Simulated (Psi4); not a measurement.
## Run report: AlH₂SF, single-point calculation

System: AlH₂SF, SMILES [F][AlH][SH].
Method: B2PLYP/pcseg-1, RKS (Psi4 1.11).

The geometry comes from this level: PBE0-D4/def2-TZVP.

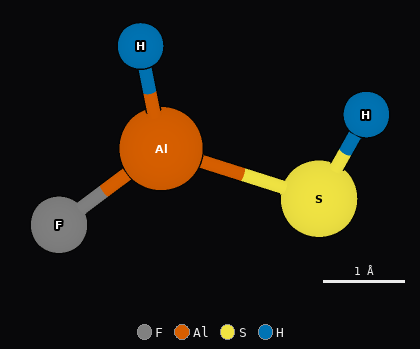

The structure as given in the input (ball-and-stick view, seen at a tilt). Sticks mark near contacts. Bond lengths as drawn: Al–F 1.65 Å, Al–H 1.57 Å, Al–S 2.17 Å and H–S 1.35 Å.

## Input file (alfh2s.json)
```
{
 "schema_name": "qcschema_input",
 "schema_version": 1,
 "molecule": {
  "schema_name": "qcschema_molecule",
  "schema_version": 2,
  "symbols": ["F", "Al", "S", "H", "H"],
  "geometry": [-2.27428539, -2.90224138, 1.65823467, -0.97113026, -0.58411435, 0.04686521, 2.9028083, 0.34506399, 1.00816889, -2.53431171, 0.81333812, -2.05073079, 2.97121639, 2.1886808, -0.74096161],
  "molecular_charge": 0,
  "molecular_multiplicity": 1,
  "fix_symmetry": "c1",
  "fix_com": true,
  "fix_orientation": true
 },
 "driver": "energy",
 "model": {
  "method": "b2plyp",
  "basis": "pcseg-1"
 },
 "keywords": {
  "puream": true,
  "e_convergence": 1e-09,
  "d_convergence": 1e-08,
  "scf_type": "pk",
  "dft_radial_points": 99,
  "dft_spherical_points": 590,
  "num_frozen_docc": 11
 }
}
```

Hardware: 1 thread of AMD EPYC (Zen 3), 24 GiB of memory available, shared host.

Launched with:
```bash
psi4 --qcschema alfh2s.json -n 1 --memory 1600MB
```

## Log
```
Psi4 1.11 release

   => Loading Basis Set <=

    Name: PCSEG-1
    Role: ORBITAL
    Keyword: BASIS

         ---------------------------------------------------------
                                   SCF
                              RKS Reference
                        1 Threads,   1525 MiB Core
         ---------------------------------------------------------

  ==> Geometry <==

    Molecular point group: c1
    Full point group: C1

    Geometry (in Bohr), charge = 0, multiplicity = 1:

       Center              X                  Y                   Z               Mass
    ------------   -----------------  -----------------  -----------------  -----------------
         F           -2.274285390000    -2.902241380000     1.658234670000    18.998403162730
         AL          -0.971130260000    -0.584114350000     0.046865210000    26.981538530000
         S            2.902808300000     0.345063990000     1.008168890000    31.972071174400
         H           -2.534311710000     0.813338120000    -2.050730790000     1.007825032230
         H            2.971216390000     2.188680800000    -0.740961610000     1.007825032230

  Running in c1 symmetry.

  Rotational constants: A =      0.35223  B =      0.11903  C =      0.08898 [cm^-1]
  Rotational constants: A =  10559.51059  B =   3568.51706  C =   2667.50375 [MHz]
  Nuclear repulsion =  130.763162136723480

  Charge       = 0
  Multiplicity = 1
  Electrons    = 40
  Nalpha       = 20
  Nbeta        = 20

  ==> Algorithm <==

  SCF Algorithm Type is PK.
  DIIS enabled.
  MOM disabled.
  Fractional occupation disabled.
  Guess Type is SAD.
  Energy threshold   = 1.00e-09
  Density threshold  = 1.00e-08
  Integral threshold = 1.00e-12

  ==> Primary Basis <==

  Basis Set: PCSEG-1
    Blend: PCSEG-1
    Number of shells: 28
    Number of basis functions: 60
    Number of Cartesian functions: 63
    Spherical Harmonics?: true
    Max angular momentum: 2

  ==> DFT Potential <==

   => LibXC <=

    Version 7.1.2

   => Composite Functional: B2PLYP <=

    B2PLYP Double Hybrid Exchange-Correlation Functional

    Deriv               =              1
    GGA                 =           TRUE
    Meta                =          FALSE

    Exchange Hybrid     =           TRUE
    MP2 Hybrid          =           TRUE

   => Exchange Functionals <=

    0.4700     XC_GGA_X_B88

   => Exact (HF) Exchange <=

    0.5300               HF

   => Correlation Functionals <=

    0.7300     XC_GGA_C_LYP

   => MP2 Correlation <=

    0.2700       MP2

   => LibXC Density Thresholds  <==

    XC_GGA_C_LYP:  1.00E-14
    XC_GGA_X_B88:  1.00E-15

   => Molecular Quadrature <=

    Radial Scheme          =       TREUTLER
    Pruning Scheme         =           NONE
    Nuclear Scheme         =       TREUTLER

    Blocking Scheme        =         OCTREE
    BS radius alpha        =              1
    Pruning alpha          =              1
    Radial Points          =             99
    Spherical Points       =            590
    Total Points           =         280908
    Total Blocks           =           2117
    Max Points             =            256
    Max Functions          =             59
    Weights Tolerance      =       1.00E-15

  ==> Integral Setup <==

  Using in-core PK algorithm.
   Calculation information:
      Number of atoms:                   5
      Number of AO shells:              28
      Number of primitives:             67
      Number of atomic orbitals:        63
      Number of basis functions:        60

      Integral cutoff                 1.00e-12
      Number of threads:                 1

  Performing in-core PK
  Using 3350730 doubles for integral storage.
  We computed 73488 shell quartets total.
  Whereas there are 82621 unique shell quartets.

  ==> DiskJK: Disk-Based J/K Matrices <==

    J tasked:                  Yes
    K tasked:                  Yes
    wK tasked:                  No
    Memory [MiB]:              763
    Schwarz Cutoff:          1E-12

  Cached 100.0% of DFT collocation blocks in 0.372 [GiB].

  Minimum eigenvalue in the overlap matrix is 2.9121192235E-02.
  Reciprocal condition number of the overlap matrix is 7.1728968000E-03.
    Using symmetric orthogonalization.

  ==> Pre-Iterations <==

  SCF Guess: Superposition of Atomic Densities via on-the-fly atomic UHF (no occupation information).

   -------------------------
    Irrep   Nso     Nmo
   -------------------------
     A         60      60
   -------------------------
    Total      60      60
   -------------------------

  ==> Iterations <==

                        Total Energy        Delta E     RMS |[F,P]|

   @RKS iter SAD:  -740.59324548500672   -7.40593e+02   0.00000e+00
   @RKS iter   1:  -741.16431796791960   -5.71072e-01   8.00591e-03 DIIS/ADIIS
   @RKS iter   2:  -741.16333532321676    9.82645e-04   8.95055e-03 DIIS/ADIIS
   @RKS iter   3:  -741.26043508337034   -9.70998e-02   6.76255e-04 DIIS/ADIIS
   @RKS iter   4:  -741.26125075183666   -8.15668e-04   1.55924e-04 DIIS/ADIIS
   @RKS iter   5:  -741.26130879969048   -5.80479e-05   3.12607e-05 DIIS
   @RKS iter   6:  -741.26131163165962   -2.83197e-06   7.25103e-06 DIIS
   @RKS iter   7:  -741.26131180099958   -1.69340e-07   1.18327e-06 DIIS
   @RKS iter   8:  -741.26131180605819   -5.05861e-09   2.72332e-07 DIIS
   @RKS iter   9:  -741.26131180635832   -3.00133e-10   6.62144e-08 DIIS
   @RKS iter  10:  -741.26131180637992   -2.16005e-11   1.35109e-08 DIIS
   @RKS iter  11:  -741.26131180638299   -3.06954e-12   1.74281e-09 DIIS
  Energy and wave function converged.

  ==> Post-Iterations <==

   Electrons on quadrature grid:
      Ntotal   =   40.0000026736 ; deviation = 2.674e-06

    Orbital Energies [Eh]
    ---------------------

    Doubly Occupied:

       1A    -90.136361     2A    -57.090631     3A    -25.311017
       4A     -8.357142     5A     -6.210535     6A     -6.207635
       7A     -6.205148     8A     -4.496830     9A     -2.958481
      10A     -2.955705    11A     -2.953141    12A     -1.322846
      13A     -0.835504    14A     -0.563726    15A     -0.512811
      16A     -0.506841    17A     -0.476369    18A     -0.447407
      19A     -0.371670    20A     -0.334865

    Virtual:

      21A     -0.002969    22A      0.026973    23A      0.053792
      24A      0.065928    25A      0.100602    26A      0.173472
      27A      0.188184    28A      0.230496    29A      0.269905
      30A      0.332842    31A      0.367191    32A      0.382739
      33A      0.518659    34A      0.547210    35A      0.558339
      36A      0.596803    37A      0.643359    38A      0.712103
      39A      0.735256    40A      0.763810    41A      0.874879
      42A      0.904602    43A      1.011280    44A      1.087554
      45A      1.212620    46A      1.236594    47A      1.279474
      48A      1.302852    49A      2.005682    50A      2.006012
      51A      2.010298    52A      2.015220    53A      2.127739
      54A      2.455807    55A      2.603493    56A      2.611819
      57A      2.655098    58A      2.702922    59A      2.747676
      60A      3.088167

    Final Occupation by Irrep:
              A
    DOCC [    20 ]
    NA   [    20 ]
    NB   [    20 ]

  @RKS Final Energy:  -741.26131180638299

   => Energetics <=

    Nuclear Repulsion Energy =            130.7631621367234800
    One-Electron Energy =               -1288.5472046467459677
    Two-Electron Energy =                 443.0811105775105716
    DFT Exchange-Correlation Energy =     -26.5583798738710186
    Empirical Dispersion Energy =           0.0000000000000000
    VV10 Nonlocal Energy =                  0.0000000000000000
    Total Energy =                       -741.2613118063829916

Computation Completed

Properties will be evaluated at   0.000000,   0.000000,   0.000000 [a0]

Properties computed using the SCF density matrix

 Multipole Moments:

 ------------------------------------------------------------------------------------
     Multipole            Electronic (a.u.)      Nuclear  (a.u.)        Total (a.u.)
 ------------------------------------------------------------------------------------

 L = 1.  Multiply by 2.5417464519 to convert [e a0] to [Debye]
 Dipole X            :        -13.8445109           13.7885756           -0.0559353
 Dipole Y            :         25.8600085          -25.1906162            0.6693923
 Dipole Z            :        -29.5454256           28.8723696           -0.6730560
 Magnitude           :                                                    0.9509044

 ------------------------------------------------------------------------------------

	total time  =          6 seconds =       0.10 minutes

   => Loading Basis Set <=

    Name: (PCSEG-1 AUX)
    Role: RIFIT
    Keyword: DF_BASIS_MP2

	 --------------------------------------------------------
	                          DF-MP2
	      2nd-Order Density-Fitted Moller-Plesset Theory
	              RMP2 Wavefunction,   1 Threads

	 --------------------------------------------------------

   => Auxiliary Basis Set <=

  Basis Set: (PCSEG-1 AUX)
    Blend: DEF2-SVP-RI
    Number of shells: 68
    Number of basis functions: 200
    Number of Cartesian functions: 231
    Spherical Harmonics?: true
    Max angular momentum: 3

	 --------------------------------------------------------
	                 NBF =    60, NAUX =   200
	 --------------------------------------------------------
	   CLASS    FOCC     OCC    AOCC    AVIR     VIR    FVIR
	   PAIRS      11      20       9      40      40       0
	 --------------------------------------------------------

	-----------------------------------------------------------
	 ==================> DF-MP2 Energies <====================
	-----------------------------------------------------------
	 Reference Energy          =    -741.2613118063829916 [Eh]
	 Singles Energy            =      -0.0000000000000000 [Eh]
	 Same-Spin Energy          =      -0.1150725749993908 [Eh]
	 Opposite-Spin Energy      =      -0.3379302306109371 [Eh]
	 Correlation Energy        =      -0.4530028056103279 [Eh]
	 Total Energy              =    -741.7143146119933590 [Eh]
	-----------------------------------------------------------
	 ================> DF-SCS-MP2 Energies <==================
	-----------------------------------------------------------
	 SCS Same-Spin Scale       =       0.3333333333333333 [-]
	 SCS Opposite-Spin Scale   =       1.2000000000000000 [-]
	 SCS Same-Spin Energy      =      -0.0383575249997969 [Eh]
	 SCS Opposite-Spin Energy  =      -0.4055162767331246 [Eh]
	 SCS Correlation Energy    =      -0.4438738017329215 [Eh]
	 SCS Total Energy          =    -741.7051856081159258 [Eh]
	-----------------------------------------------------------

    B2PLYP Energy Summary
    ---------------------
    DFT Reference Energy                  =  -741.2613118063829916
    Scaled MP2 Correlation                =    -0.1223107575147885
    @Final double-hybrid DFT total energy =  -741.3836225638978021

	total time  =          0 seconds =       0.00 minutes

    Psi4 run time: 0:00:06.35
```

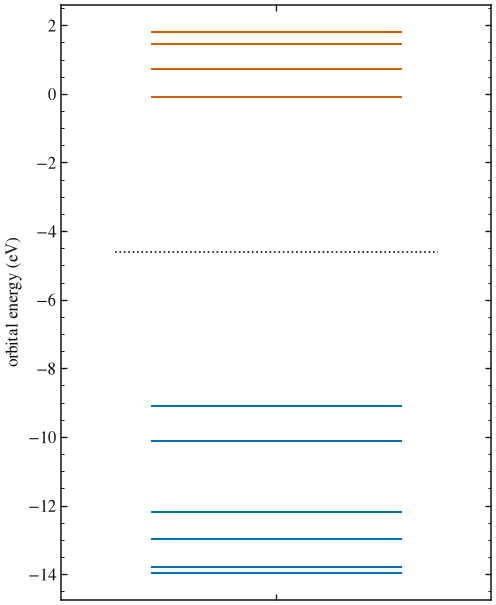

Orbital energies near the frontier; the dotted line parts filled from empty levels, and levels within 0.02 eV of each other stand side by side. Highest filled −9.11 eV, lowest empty −0.08 eV, 9.03 eV apart.

## Key numbers

- outcome: converged
- total energy: −741.383623 hartree
- SCF energy: −741.261312 hartree
- basis functions: 60
- HOMO: −9.11 eV
- LUMO: −0.08 eV
- wall time: 7.8 s
- peak memory: 0.63 GiB
